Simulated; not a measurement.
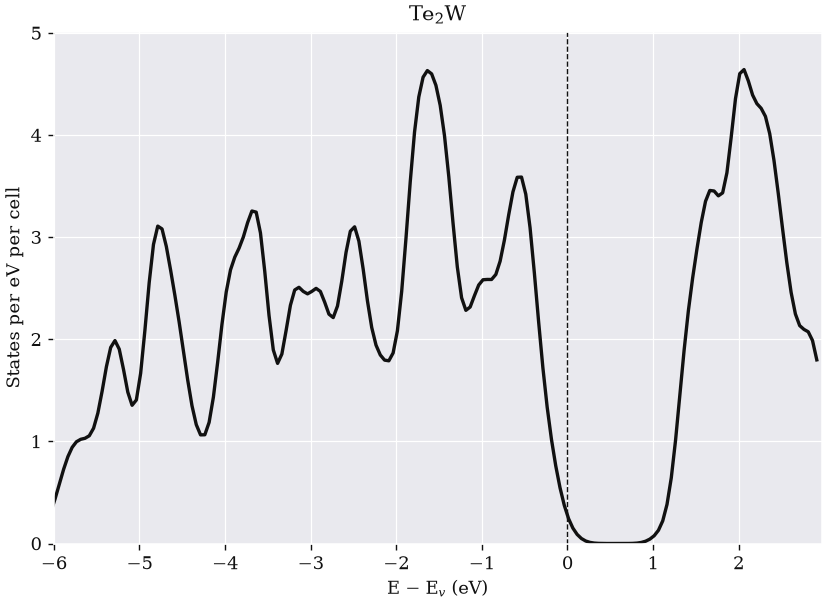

Density of states. Energies are counted from the top of the valence band. The curve is built from the levels of the k mesh with Gaussians 0.3 eV wide, which also blur the band edges.

System: Te2W (slab), 3 atoms in the cell, 2H monolayer type, hydrostatic strain −1.0%.

Computed with an electronic-structure code: DFT, PBE, plane waves, PAW, no spin polarisation, 12×12×1 k mesh, 420 eV cutoff.

Is there a gap at the Fermi level, and how wide?

Answer. There is a gap; over the k points computed it is 1.13 eV (direct among those points).

Where is the tallest peak of the filled states in the window?

Answer. Within the window shown, the tallest peak of the filled states lies 1.6 eV under the valence-band top, at about 4.6 states per eV and cell.

The atoms aren't at rest in this cell (largest force 0.3 eV/Å), so the relaxed material can differ. Spin-orbit coupling is left out, which matters for W and Te.

Run time: the PBE single point behind this (3 atoms in its input) took 8.1 s (wall time) on 2 threads of AMD EPYC 7R13 (Zen 3). The host was shared, so the time is rough. The program was a development build.
